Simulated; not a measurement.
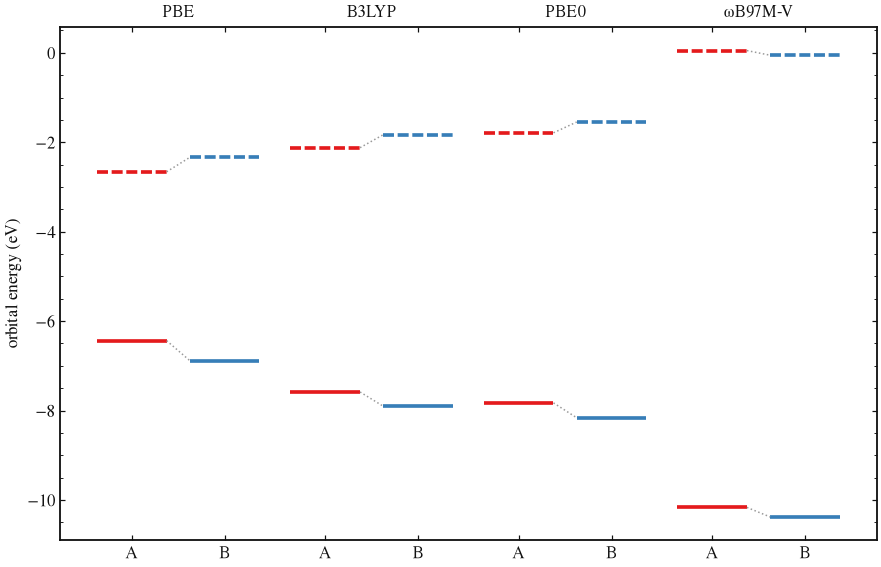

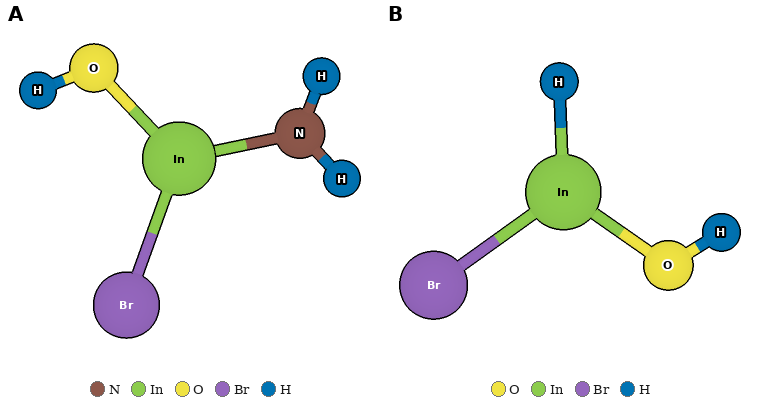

One change: A, InNH₃OBr (SMILES [NH2][In]([OH])[Br]), becomes B, InH₂OBr (SMILES [OH][InH][Br]). NH₂ on In is replaced by H. HOMO (solid) and LUMO (dashed) computed in def2-TZVPP at PBE0-D4/def2-TZVP geometries, both minima by their frequencies, gas phase. Empty levels above zero depend strongly on the basis.

### What does the change do to HOMO and LUMO?

PBE: the HOMO falls by 0.45 eV, the LUMO rises by 0.32 eV, and the separation goes from 3.78 to 4.55 eV. B3LYP: the HOMO falls by 0.32 eV, the LUMO rises by 0.29 eV, and the separation goes from 5.46 to 6.07 eV. PBE0: the HOMO falls by 0.33 eV, the LUMO rises by 0.24 eV, and the separation goes from 6.04 to 6.62 eV. ωB97M-V: the HOMO falls by 0.21 eV, the LUMO falls by 0.10 eV, and the separation goes from 10.22 to 10.33 eV.

### Do the functionals agree on the effect?

Not on every direction; the HOMO shift lies between −0.45 and −0.21 eV and the LUMO shift between −0.10 and 0.32 eV, while the separations themselves differ by up to 6.4 eV between functionals.

Note: core potentials past krypton; spin-orbit coupling is left out, and with In it can shift these values.
